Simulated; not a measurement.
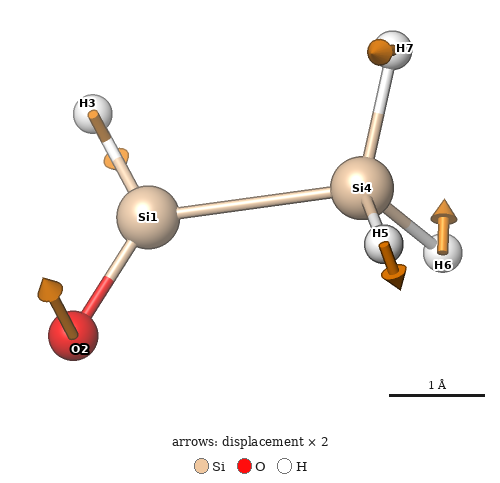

A relaxation of Si$_{2}$H$_{4}$O. The starting structure is drawn; orange arrows show the displacements, 2 times their true length. The two geometries are superimposed by the best rigid fit.

The picture is a ball-and-stick view, seen at a tilt.

It is one of the separated products of a reaction.

Theory: RKS PBE0-D4/def2-TZVP.

Input
```yaml
crystal:
  periodic: [false, false, false]
  atoms:
    - {symbol: Si, position_ang: [-1.591316, -0.198021, 0.173097]}
    - {symbol: O, position_ang: [-2.089118, -1.619357, -0.045338]}
    - {symbol: H, position_ang: [-1.788002, 0.522806, 1.468789]}
    - {symbol: Si, position_ang: [-0.565869, 1.064707, -1.521697]}
    - {symbol: H, position_ang: [0.253699, 0.165073, -2.369124]}
    - {symbol: H, position_ang: [-1.633246, 1.703227, -2.336466]}
    - {symbol: H, position_ang: [0.282677, 2.123264, -0.913187]}
basis:
  gaussian: {orbitals: def2-TZVP}
hamiltonian: {xc: pbe0, dispersion: d4}
relax: {f_tol: 0.005, max_steps: 200}
```

What happened in the run?

Answer. The largest moves after the best rigid fit, 0.50 Å, are those of O2 and H3. Largest moves by element: H 0.50 Å, O 0.50 Å, Si 0.02 Å. Among other motions, groups turn about Si1–Si4 by about 35°. After 16 accepted moves (21 points after the start) the energy has fallen by 0.13 kcal/mol. The largest force component goes from 0.11 to 0.0026 eV/Å. The line search rejected the trial steps at points 1, 5, 8, 9, 15 of the run, counted from 0.

Time and hardware: the PBE0-D4/def2-TZVP relaxation behind this (7 atoms in its input) took 21 s of wall time on 4 threads (processor not recorded). The program was a development build.
